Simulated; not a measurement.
## Si$_{2}$H$_{6}$OF (charge −1): molecular dynamics (part 1 of 3)

Si$_{2}$H$_{6}$OF, charge −1, computed with RHF/STO-3G.

It belongs to a series of runs on one base structure; here: dynamics from the start. Figures and captions count atoms from 1; the log counts them from 0 in places.

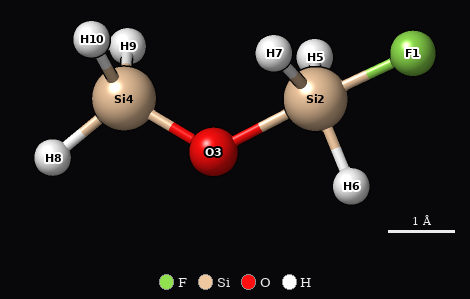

**Figure 1.** The starting structure (ball-and-stick view, seen at a tilt; atoms are numbered from 1 in the order of the input).

## Input file
```yaml
crystal:
  periodic: [false, false, false]
  atoms:
    - { symbol: F, position_ang: [-0.454128, -0.129697, -2.943526] }
    - { symbol: Si, position_ang: [0.030186, -0.332904, -1.346646] }
    - { symbol: O, position_ang: [0.586742, -0.600708, 0.337438] }
    - { symbol: Si, position_ang: [0.06468, 0.282054, 1.610832] }
    - { symbol: H, position_ang: [-1.340061, -0.572827, -0.928331] }
    - { symbol: H, position_ang: [0.901839, -1.430468, -1.714584] }
    - { symbol: H, position_ang: [0.527694, 1.030647, -1.290023] }
    - { symbol: H, position_ang: [0.698202, -0.137608, 2.824698] }
    - { symbol: H, position_ang: [-1.336729, 0.200605, 1.900874] }
    - { symbol: H, position_ang: [0.321575, 1.690906, 1.549367] }
total_charge: -1
basis:
  gaussian: { orbitals: STO-3G }
hamiltonian:
  xc: hf
md:
  timestep: 0.25
  n_steps: 250
  ensemble: nvt_nose_hoover
  temperature: 700.0
  initial_velocities: maxwell_boltzmann
  seed: 344576
  nose_hoover: { tau: 20.0, chain_length: 1 }
scf:
  lower_state_search: "off"
```

Run on 1 thread of Arm Neoverse V1, 24 GiB of memory available, shared host.

Run as:
```bash
dft run input.yaml --threads 1 --pin off --max-ram 2048MiB --backend cpu --events-out ev --progress --plain --runs-dir out
```

## Log
```
Engine: dft, aarch64-unknown-linux-gnu
Functional definition: HF
  exchange = exact_x
  correlation = 0
these checks for a lower state are left out or cut short: stability, starts, cluster_reference, orbital_swaps, neighbouring_geometries, increment
472 factors; integrals over basis functions are off by at most 9.1e-6 eV
mean field evaluation 1: about -20309.2202 eV, gradient 2.2e1 eV
mean field evaluation 2: about -20309.3293 eV, gradient 2.3e1 eV
mean field evaluation 4: about -20311.3777 eV, gradient 1.7e0 eV
mean field evaluation 8: about -20311.3942 eV, gradient 1.9e-2 eV
mean field -20311.39418726 eV, -746.4299688242 hartree, gradient 2.1e-6 eV, S^2 0.000000; 0 other end points of the search recorded, 0 dependent functions left out
the calculation of the forces begins
reference -20311.39418726 eV, -746.4299688242 hartree; 26, 26 occupied and 8, 8 virtual orbitals, 472 factors
md step     0: t =     0.00 fs  T =   700.0 K  F+E_penalty+E_count = -20311.39418726 eV  E_kin = 0.723856 eV  conserved = -20310.67033126 eV  (22 SCF iters)
these checks for a lower state are left out or cut short: stability, starts, cluster_reference, orbital_swaps, neighbouring_geometries, increment
472 factors; integrals over basis functions are off by at most 9.3e-6 eV
mean field evaluation 16: about -20311.3875 eV, gradient 6.5e-5 eV
mean field -20311.38751187 eV, -746.4297235082 hartree, gradient 2.0e-6 eV, S^2 0.000000; 0 other end points of the search recorded, 0 dependent functions left out
the calculation of the forces begins
reference -20311.38751187 eV, -746.4297235082 hartree; 26, 26 occupied and 8, 8 virtual orbitals, 472 factors
md step     1: t =     0.25 fs  T =   693.6 K  F+E_penalty+E_count = -20311.38751187 eV  E_kin = 0.717194 eV  conserved = -20310.67031776 eV  (19 SCF iters)
[... from here on the SCF iterations and repeated set-up lines of each step are left out, up to the last step ...]
md step     2: t =     0.50 fs  T =   674.5 K  F+E_penalty+E_count = -20311.36770967 eV  E_kin = 0.697462 eV  conserved = -20310.67025087 eV  (19 SCF iters)
md step     3: t =     0.75 fs  T =   643.8 K  F+E_penalty+E_count = -20311.33590209 eV  E_kin = 0.665783 eV  conserved = -20310.67013259 eV  (19 SCF iters)
md step     4: t =     1.00 fs  T =   603.5 K  F+E_penalty+E_count = -20311.29402535 eV  E_kin = 0.624098 eV  conserved = -20310.66996783 eV  (19 SCF iters)
md step     5: t =     1.25 fs  T =   556.1 K  F+E_penalty+E_count = -20311.24473573 eV  E_kin = 0.575060 eV  conserved = -20310.66976738 eV  (19 SCF iters)
md step     6: t =     1.50 fs  T =   504.7 K  F+E_penalty+E_count = -20311.19124637 eV  E_kin = 0.521873 eV  conserved = -20310.66954563 eV  (19 SCF iters)
md step     7: t =     1.75 fs  T =   452.6 K  F+E_penalty+E_count = -20311.13710529 eV  E_kin = 0.468076 eV  conserved = -20310.66931840 eV  (19 SCF iters)
md step     8: t =     2.00 fs  T =   403.5 K  F+E_penalty+E_count = -20311.08593106 eV  E_kin = 0.417268 eV  conserved = -20310.66910464 eV  (19 SCF iters)
md step     9: t =     2.25 fs  T =   360.5 K  F+E_penalty+E_count = -20311.04111884 eV  E_kin = 0.372826 eV  conserved = -20310.66892324 eV  (19 SCF iters)
md step    10: t =     2.50 fs  T =   326.5 K  F+E_penalty+E_count = -20311.00555187 eV  E_kin = 0.337615 eV  conserved = -20310.66879014 eV  (19 SCF iters)
md step    11: t =     2.75 fs  T =   303.4 K  F+E_penalty+E_count = -20310.98135132 eV  E_kin = 0.313748 eV  conserved = -20310.66871613 eV  (19 SCF iters)
md step    12: t =     3.00 fs  T =   292.4 K  F+E_penalty+E_count = -20310.96969771 eV  E_kin = 0.302402 eV  conserved = -20310.66870717 eV  (19 SCF iters)
md step    13: t =     3.25 fs  T =   293.7 K  F+E_penalty+E_count = -20310.97074205 eV  E_kin = 0.303741 eV  conserved = -20310.66876210 eV  (19 SCF iters)
md step    14: t =     3.50 fs  T =   306.5 K  F+E_penalty+E_count = -20310.98362297 eV  E_kin = 0.316926 eV  conserved = -20310.66887323 eV  (19 SCF iters)
md step    15: t =     3.75 fs  T =   329.0 K  F+E_penalty+E_count = -20311.00658176 eV  E_kin = 0.340228 eV  conserved = -20310.66902651 eV  (19 SCF iters)
md step    16: t =     4.00 fs  T =   359.0 K  F+E_penalty+E_count = -20311.03716430 eV  E_kin = 0.371225 eV  conserved = -20310.66920824 eV  (19 SCF iters)
md step    17: t =     4.25 fs  T =   393.6 K  F+E_penalty+E_count = -20311.07246269 eV  E_kin = 0.407043 eV  conserved = -20310.66940001 eV  (19 SCF iters)
md step    18: t =     4.50 fs  T =   430.0 K  F+E_penalty+E_count = -20311.10938790 eV  E_kin = 0.444619 eV  conserved = -20310.66958562 eV  (19 SCF iters)
md step    19: t =     4.75 fs  T =   465.1 K  F+E_penalty+E_count = -20311.14492341 eV  E_kin = 0.480954 eV  conserved = -20310.66975146 eV  (19 SCF iters)
md step    20: t =     5.00 fs  T =   496.4 K  F+E_penalty+E_count = -20311.17634269 eV  E_kin = 0.513326 eV  conserved = -20310.66988744 eV  (19 SCF iters)
md step    21: t =     5.25 fs  T =   521.7 K  F+E_penalty+E_count = -20311.20137422 eV  E_kin = 0.539458 eV  conserved = -20310.66998770 eV  (19 SCF iters)
md step    22: t =     5.50 fs  T =   539.2 K  F+E_penalty+E_count = -20311.21830748 eV  E_kin = 0.557624 eV  conserved = -20310.67004996 eV  (19 SCF iters)
md step    23: t =     5.75 fs  T =   548.0 K  F+E_penalty+E_count = -20311.22604126 eV  E_kin = 0.566703 eV  conserved = -20310.67007257 eV  (19 SCF iters)
md step    24: t =     6.00 fs  T =   547.5 K  F+E_penalty+E_count = -20311.22409316 eV  E_kin = 0.566185 eV  conserved = -20310.67005905 eV  (19 SCF iters)
md step    25: t =     6.25 fs  T =   537.8 K  F+E_penalty+E_count = -20311.21256515 eV  E_kin = 0.556144 eV  conserved = -20310.67001397 eV  (19 SCF iters)
md step    26: t =     6.50 fs  T =   519.5 K  F+E_penalty+E_count = -20311.19208691 eV  E_kin = 0.537184 eV  conserved = -20310.66994034 eV  (19 SCF iters)
md step    27: t =     6.75 fs  T =   493.6 K  F+E_penalty+E_count = -20311.16375224 eV  E_kin = 0.510372 eV  conserved = -20310.66984368 eV  (19 SCF iters)
md step    28: t =     7.00 fs  T =   461.4 K  F+E_penalty+E_count = -20311.12904179 eV  E_kin = 0.477167 eV  conserved = -20310.66972863 eV  (19 SCF iters)
md step    29: t =     7.25 fs  T =   424.9 K  F+E_penalty+E_count = -20311.08974764 eV  E_kin = 0.439340 eV  conserved = -20310.66959999 eV  (19 SCF iters)
md step    30: t =     7.50 fs  T =   385.8 K  F+E_penalty+E_count = -20311.04789472 eV  E_kin = 0.398901 eV  conserved = -20310.66946224 eV  (19 SCF iters)
md step    31: t =     7.75 fs  T =   346.2 K  F+E_penalty+E_count = -20311.00566137 eV  E_kin = 0.358014 eV  conserved = -20310.66932125 eV  (19 SCF iters)
md step    32: t =     8.00 fs  T =   308.4 K  F+E_penalty+E_count = -20310.96529066 eV  E_kin = 0.318913 eV  conserved = -20310.66918244 eV  (19 SCF iters)
md step    33: t =     8.25 fs  T =   274.5 K  F+E_penalty+E_count = -20310.92899680 eV  E_kin = 0.283809 eV  conserved = -20310.66905220 eV  (19 SCF iters)
md step    34: t =     8.50 fs  T =   246.4 K  F+E_penalty+E_count = -20310.89885988 eV  E_kin = 0.254785 eV  conserved = -20310.66893721 eV  (19 SCF iters)
md step    35: t =     8.75 fs  T =   226.0 K  F+E_penalty+E_count = -20310.87671422 eV  E_kin = 0.233686 eV  conserved = -20310.66884540 eV  (19 SCF iters)
md step    36: t =     9.00 fs  T =   214.7 K  F+E_penalty+E_count = -20310.86402951 eV  E_kin = 0.222002 eV  conserved = -20310.66878321 eV  (19 SCF iters)
md step    37: t =     9.25 fs  T =   213.5 K  F+E_penalty+E_count = -20310.86180100 eV  E_kin = 0.220759 eV  conserved = -20310.66875753 eV  (19 SCF iters)
md step    38: t =     9.50 fs  T =   222.8 K  F+E_penalty+E_count = -20310.87044950 eV  E_kin = 0.230420 eV  conserved = -20310.66877289 eV  (19 SCF iters)
md step    39: t =     9.75 fs  T =   242.5 K  F+E_penalty+E_count = -20310.88975012 eV  E_kin = 0.250810 eV  conserved = -20310.66883078 eV  (19 SCF iters)
md step    40: t =    10.00 fs  T =   271.8 K  F+E_penalty+E_count = -20310.91879985 eV  E_kin = 0.281082 eV  conserved = -20310.66893071 eV  (19 SCF iters)
md step    41: t =    10.25 fs  T =   309.2 K  F+E_penalty+E_count = -20310.95602910 eV  E_kin = 0.319725 eV  conserved = -20310.66906890 eV  (19 SCF iters)
md step    42: t =    10.50 fs  T =   352.6 K  F+E_penalty+E_count = -20310.99926373 eV  E_kin = 0.364617 eV  conserved = -20310.66923745 eV  (19 SCF iters)
md step    43: t =    10.75 fs  T =   399.5 K  F+E_penalty+E_count = -20311.04584040 eV  E_kin = 0.413140 eV  conserved = -20310.66942651 eV  (19 SCF iters)
md step    44: t =    11.00 fs  T =   447.1 K  F+E_penalty+E_count = -20311.09276370 eV  E_kin = 0.462328 eV  conserved = -20310.66962393 eV  (19 SCF iters)
md step    45: t =    11.25 fs  T =   492.3 K  F+E_penalty+E_count = -20311.13689937 eV  E_kin = 0.509059 eV  conserved = -20310.66981598 eV  (19 SCF iters)
md step    46: t =    11.50 fs  T =   532.1 K  F+E_penalty+E_count = -20311.17518979 eV  E_kin = 0.550265 eV  conserved = -20310.66998865 eV  (19 SCF iters)
md step    47: t =    11.75 fs  T =   563.9 K  F+E_penalty+E_count = -20311.20487719 eV  E_kin = 0.583159 eV  conserved = -20310.67012923 eV  (19 SCF iters)
md step    48: t =    12.00 fs  T =   585.5 K  F+E_penalty+E_count = -20311.22371452 eV  E_kin = 0.605447 eV  conserved = -20310.67022432 eV  (19 SCF iters)
md step    49: t =    12.25 fs  T =   595.2 K  F+E_penalty+E_count = -20311.23015958 eV  E_kin = 0.615526 eV  conserved = -20310.67026536 eV  (19 SCF iters)
md step    50: t =    12.50 fs  T =   592.4 K  F+E_penalty+E_count = -20311.22352153 eV  E_kin = 0.612632 eV  conserved = -20310.67024647 eV  (19 SCF iters)
md step    51: t =    12.75 fs  T =   577.3 K  F+E_penalty+E_count = -20311.20405625 eV  E_kin = 0.596944 eV  conserved = -20310.67016656 eV  (19 SCF iters)
md step    52: t =    13.00 fs  T =   550.8 K  F+E_penalty+E_count = -20311.17298916 eV  E_kin = 0.569615 eV  conserved = -20310.67002751 eV  (19 SCF iters)
md step    53: t =    13.25 fs  T =   515.2 K  F+E_penalty+E_count = -20311.13246681 eV  E_kin = 0.532718 eV  conserved = -20310.66984012 eV  (19 SCF iters)
md step    54: t =    13.50 fs  T =   473.0 K  F+E_penalty+E_count = -20311.08541212 eV  E_kin = 0.489115 eV  conserved = -20310.66961756 eV  (19 SCF iters)
md step    55: t =    13.75 fs  T =   427.7 K  F+E_penalty+E_count = -20311.03530863 eV  E_kin = 0.442241 eV  conserved = -20310.66937825 eV  (19 SCF iters)
md step    56: t =    14.00 fs  T =   382.8 K  F+E_penalty+E_count = -20310.98591241 eV  E_kin = 0.395821 eV  conserved = -20310.66914325 eV  (19 SCF iters)
md step    57: t =    14.25 fs  T =   341.9 K  F+E_penalty+E_count = -20310.94092154 eV  E_kin = 0.353544 eV  conserved = -20310.66893333 eV  (19 SCF iters)
md step    58: t =    14.50 fs  T =   308.2 K  F+E_penalty+E_count = -20310.90364151 eV  E_kin = 0.318728 eV  conserved = -20310.66876955 eV  (19 SCF iters)
md step    59: t =    14.75 fs  T =   284.3 K  F+E_penalty+E_count = -20310.87667469 eV  E_kin = 0.294014 eV  conserved = -20310.66866570 eV  (19 SCF iters)
md step    60: t =    15.00 fs  T =   271.9 K  F+E_penalty+E_count = -20310.86168988 eV  E_kin = 0.281137 eV  conserved = -20310.66862985 eV  (19 SCF iters)
md step    61: t =    15.25 fs  T =   271.5 K  F+E_penalty+E_count = -20310.85928850 eV  E_kin = 0.280781 eV  conserved = -20310.66866171 eV  (19 SCF iters)
md step    62: t =    15.50 fs  T =   282.9 K  F+E_penalty+E_count = -20310.86899277 eV  E_kin = 0.292566 eV  conserved = -20310.66875518 eV  (19 SCF iters)
md step    63: t =    15.75 fs  T =   304.8 K  F+E_penalty+E_count = -20310.88934406 eV  E_kin = 0.315137 eV  conserved = -20310.66889652 eV  (19 SCF iters)
md step    64: t =    16.00 fs  T =   334.9 K  F+E_penalty+E_count = -20310.91810217 eV  E_kin = 0.346352 eV  conserved = -20310.66906833 eV  (19 SCF iters)
md step    65: t =    16.25 fs  T =   370.9 K  F+E_penalty+E_count = -20310.95250629 eV  E_kin = 0.383532 eV  conserved = -20310.66925208 eV  (19 SCF iters)
md step    66: t =    16.50 fs  T =   409.8 K  F+E_penalty+E_count = -20310.98956024 eV  E_kin = 0.423740 eV  conserved = -20310.66943029 eV  (19 SCF iters)
md step    67: t =    16.75 fs  T =   448.8 K  F+E_penalty+E_count = -20311.02630579 eV  E_kin = 0.464050 eV  conserved = -20310.66958849 eV  (19 SCF iters)
md step    68: t =    17.00 fs  T =   485.2 K  F+E_penalty+E_count = -20311.06005392 eV  E_kin = 0.501774 eV  conserved = -20310.66971644 eV  (19 SCF iters)
md step    69: t =    17.25 fs  T =   517.0 K  F+E_penalty+E_count = -20311.08855531 eV  E_kin = 0.534637 eV  conserved = -20310.66980830 eV  (19 SCF iters)
md step    70: t =    17.50 fs  T =   542.4 K  F+E_penalty+E_count = -20311.11010395 eV  E_kin = 0.560883 eV  conserved = -20310.66986254 eV  (19 SCF iters)
md step    71: t =    17.75 fs  T =   560.2 K  F+E_penalty+E_count = -20311.12357619 eV  E_kin = 0.579324 eV  conserved = -20310.66988068 eV  (19 SCF iters)
md step    72: t =    18.00 fs  T =   569.9 K  F+E_penalty+E_count = -20311.12841825 eV  E_kin = 0.589327 eV  conserved = -20310.66986725 eV  (19 SCF iters)
md step    73: t =    18.25 fs  T =   571.3 K  F+E_penalty+E_count = -20311.12459282 eV  E_kin = 0.590774 eV  conserved = -20310.66982700 eV  (19 SCF iters)
md step    74: t =    18.50 fs  T =   564.7 K  F+E_penalty+E_count = -20311.11250638 eV  E_kin = 0.583992 eV  conserved = -20310.66976589 eV  (19 SCF iters)
md step    75: t =    18.75 fs  T =   550.9 K  F+E_penalty+E_count = -20311.09292585 eV  E_kin = 0.569671 eV  conserved = -20310.66968968 eV  (19 SCF iters)
md step    76: t =    19.00 fs  T =   530.7 K  F+E_penalty+E_count = -20311.06689633 eV  E_kin = 0.548793 eV  conserved = -20310.66960137 eV  (19 SCF iters)
md step    77: t =    19.25 fs  T =   505.3 K  F+E_penalty+E_count = -20311.03567620 eV  E_kin = 0.522558 eV  conserved = -20310.66950597 eV  (19 SCF iters)
md step    78: t =    19.50 fs  T =   476.1 K  F+E_penalty+E_count = -20311.00067615 eV  E_kin = 0.492335 eV  conserved = -20310.66940562 eV  (19 SCF iters)
md step    79: t =    19.75 fs  T =   444.5 K  F+E_penalty+E_count = -20310.96341908 eV  E_kin = 0.459616 eV  conserved = -20310.66930215 eV  (19 SCF iters)
md step    80: t =    20.00 fs  T =   411.9 K  F+E_penalty+E_count = -20310.92550745 eV  E_kin = 0.425985 eV  conserved = -20310.66919731 eV  (19 SCF iters)
md step    81: t =    20.25 fs  T =   380.1 K  F+E_penalty+E_count = -20310.88859301 eV  E_kin = 0.393091 eV  conserved = -20310.66909186 eV  (19 SCF iters)
md step    82: t =    20.50 fs  T =   350.7 K  F+E_penalty+E_count = -20310.85434713 eV  E_kin = 0.362614 eV  conserved = -20310.66898862 eV  (19 SCF iters)
md step    83: t =    20.75 fs  T =   325.1 K  F+E_penalty+E_count = -20310.82441544 eV  E_kin = 0.336224 eV  conserved = -20310.66889080 eV  (19 SCF iters)
md step    84: t =    21.00 fs  T =   305.1 K  F+E_penalty+E_count = -20310.80035873 eV  E_kin = 0.315520 eV  conserved = -20310.66880395 eV  (19 SCF iters)
md step    85: t =    21.25 fs  T =   292.0 K  F+E_penalty+E_count = -20310.78357029 eV  E_kin = 0.301951 eV  conserved = -20310.66873416 eV  (19 SCF iters)
md step    86: t =    21.50 fs  T =   286.9 K  F+E_penalty+E_count = -20310.77517629 eV  E_kin = 0.296711 eV  conserved = -20310.66868798 eV  (19 SCF iters)
md step    87: t =    21.75 fs  T =   290.7 K  F+E_penalty+E_count = -20310.77592468 eV  E_kin = 0.300630 eV  conserved = -20310.66867271 eV  (19 SCF iters)
md step    88: t =    22.00 fs  T =   303.7 K  F+E_penalty+E_count = -20310.78607228 eV  E_kin = 0.314059 eV  conserved = -20310.66869474 eV  (19 SCF iters)
md step    89: t =    22.25 fs  T =   325.7 K  F+E_penalty+E_count = -20310.80528699 eV  E_kin = 0.336766 eV  conserved = -20310.66875741 eV  (19 SCF iters)
md step    90: t =    22.50 fs  T =   355.7 K  F+E_penalty+E_count = -20310.83258650 eV  E_kin = 0.367869 eV  conserved = -20310.66886202 eV  (19 SCF iters)
md step    91: t =    22.75 fs  T =   392.4 K  F+E_penalty+E_count = -20310.86632224 eV  E_kin = 0.405812 eV  conserved = -20310.66900476 eV  (19 SCF iters)
md step    92: t =    23.00 fs  T =   433.6 K  F+E_penalty+E_count = -20310.90422963 eV  E_kin = 0.448407 eV  conserved = -20310.66917833 eV  (19 SCF iters)
md step    93: t =    23.25 fs  T =   476.7 K  F+E_penalty+E_count = -20310.94354270 eV  E_kin = 0.492940 eV  conserved = -20310.66937105 eV  (19 SCF iters)
md step    94: t =    23.50 fs  T =   518.7 K  F+E_penalty+E_count = -20310.98117483 eV  E_kin = 0.536345 eV  conserved = -20310.66956780 eV  (19 SCF iters)
md step    95: t =    23.75 fs  T =   556.5 K  F+E_penalty+E_count = -20311.01395326 eV  E_kin = 0.575433 eV  conserved = -20310.66975142 eV  (19 SCF iters)
md step    96: t =    24.00 fs  T =   587.2 K  F+E_penalty+E_count = -20311.03888879 eV  E_kin = 0.607161 eV  conserved = -20310.66990406 eV  (19 SCF iters)
md step    97: t =    24.25 fs  T =   608.2 K  F+E_penalty+E_count = -20311.05345767 eV  E_kin = 0.628916 eV  conserved = -20310.67000954 eV  (19 SCF iters)
md step    98: t =    24.50 fs  T =   617.7 K  F+E_penalty+E_count = -20311.05586462 eV  E_kin = 0.638783 eV  conserved = -20310.67005316 eV  (19 SCF iters)
md step    99: t =    24.75 fs  T =   614.8 K  F+E_penalty+E_count = -20311.04526459 eV  E_kin = 0.635779 eV  conserved = -20310.67002555 eV  (19 SCF iters)
md step   100: t =    25.00 fs  T =   599.6 K  F+E_penalty+E_count = -20311.02191091 eV  E_kin = 0.620006 eV  conserved = -20310.66992598 eV  (19 SCF iters)
md step   101: t =    25.25 fs  T =   573.2 K  F+E_penalty+E_count = -20310.98719895 eV  E_kin = 0.592714 eV  conserved = -20310.66975810 eV  (19 SCF iters)
md step   102: t =    25.50 fs  T =   537.9 K  F+E_penalty+E_count = -20310.94360513 eV  E_kin = 0.556249 eV  conserved = -20310.66953419 eV  (19 SCF iters)
md step   103: t =    25.75 fs  T =   496.9 K  F+E_penalty+E_count = -20310.89450170 eV  E_kin = 0.513875 eV  conserved = -20310.66927374 eV  (19 SCF iters)
md step   104: t =    26.00 fs  T =   454.0 K  F+E_penalty+E_count = -20310.84386122 eV  E_kin = 0.469496 eV  conserved = -20310.66900086 eV  (19 SCF iters)
md step   105: t =    26.25 fs  T =   413.2 K  F+E_penalty+E_count = -20310.79587887 eV  E_kin = 0.427283 eV  conserved = -20310.66874296 eV  (19 SCF iters)
```

The run behind this (10 atoms in its input) needed 2.1 min of wall time on one thread of Arm Neoverse V1. The machine was shared, so the time is rough. The program was a development build.
